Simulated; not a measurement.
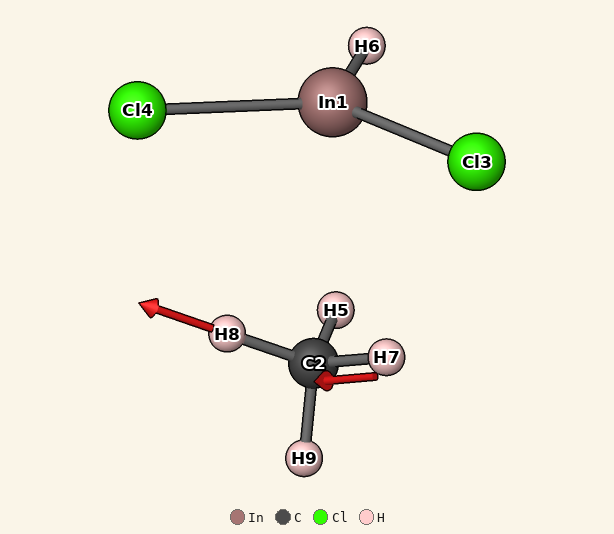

The arrows show one normal mode. Harmonic vibrations computed with RKS PBE0-D4/def2-TZVP, core potentials on In at a stationary point of the same level.

Q: Describe the motion.

A: Mostly out-of-phase stretching of 2 C–H bonds.

Q: At what wavenumber does it lie?

A: 3142 cm⁻¹; it is mode 19 of 21 counted from the lowest.

Run time: the PBE0-D4/def2-TZVP vibrational analysis behind this (9 atoms in its input) needed 84 s (wall time) on 8 threads of Arm Neoverse V1. The host was shared, so the time is rough. The program was a development build.
